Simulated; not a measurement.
## 1T-SnSSe 3 layers, AA: dipole of the cell against applied field, fitted and tested on a withheld row

System: 1T-SnSSe 3 layers, AA, 3 Se, 3 Sn and 3 S in the cell. Cell as run: a = 3.751, b = 3.751, c = 32.902 Å, angles 90.0, 90.0, 120.0°, 9 atoms. From the study “3-layer 1T-SnSSe (AA) in a perpendicular field”.

Method: plane-wave DFT, PBE-D3(BJ), built-in PAW; response to a field along the normal, atoms held. The program's warnings: xc potential rough in thin density. Semilocal functionals give gaps that are too small, and excitons are not included. Spin-orbit coupling is left out, which matters for the bands of elements this heavy.

Results; the value marked ? is withheld:

```
applied field (V/Å)  dipole of the cell (e·Å)
               -0.1                   -0.1528
                  0                   -0.0479
                0.1                         ?
                0.2                    0.1626
                0.3                    0.2683
```

**Question.** What dipole of the cell should the row at applied field = 0.1 V/Å hold? Fit a suitable law to the other rows.

**Law.** In a weak field the induced dipole is proportional to the field, so the points should lie on a straight line whose intercept is the permanent dipole. In symbols, p = c0 + c1 F, with dipole of the cell in e·Å.

**Fit.** Least squares on 4 rows: the means are 0.1 for F and 0.05755 for the value; the sums about the means are Sxx = 0.1 and Sxy = 0.10527. So c1 = Sxy/Sxx = 1.0527 and c0 = 0.05755 − c1 × 0.1 = -0.04772.

```
applied field (V/Å)  computed       fit  computed − fit
               -0.1   -0.1528  -0.15299         0.00019
                  0   -0.0479  -0.04772        -0.00018
                0.2    0.1626   0.16282        -0.00022
                0.3    0.2683   0.26809         0.00021
```

The slope, 1.05 e Å²/V, is the response of the cell; times 14.40 eV Å it is a polarisability volume α of 15.2 Å³. Over the cell's area of 12.19 Å², 4πα/A = 15.6 Å, which in a slab model is d (1 − 1/ε).

**Prediction.** At applied field = 0.1 V/Å the law predicts 0.05755 e·Å. The computed value is 0.0572 e·Å, 0.00035 below the prediction (0.6 % of it). The row lies between fitted rows, so this is an interpolation. The miss is 1.7 times the rms residual of the fit, 0.00020.

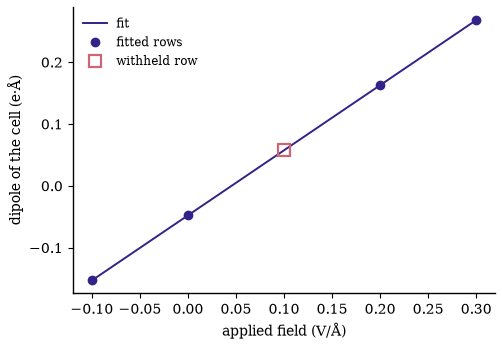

The rows, the fitted law and the withheld row.

Measured cost of this study's runs, whether or not they are used above (PBE-D3(BJ), SnSeS, 9 atoms, k-mesh 12×12×1, cutoff 420 eV), all on 4 threads of Intel Xeon at 2.50GHz (Skylake/Cascade Lake), shared host:

| run | runs | wall time |
| --- | --- | --- |
| SCF, bands and DOS | 1 | 60 s |
| SCF and bands | 4 | 57 to 65 s each |

[Logs are printed without paths, hosts, clocks, repeated set-up lines and the standing remarks that a program may print on its own settings, such as how far it seeks lower states.]

[Hosts, paths, dates, database ids (printed as entryN), source tags and the programs' standing remarks are cut or masked in the printed files.]

[Maps of the electrostatic potential energy from the program leave out the sawtooth potential of an applied field or a dipole correction, so their vacuum need not be flat; planar profiles and work functions include it.]
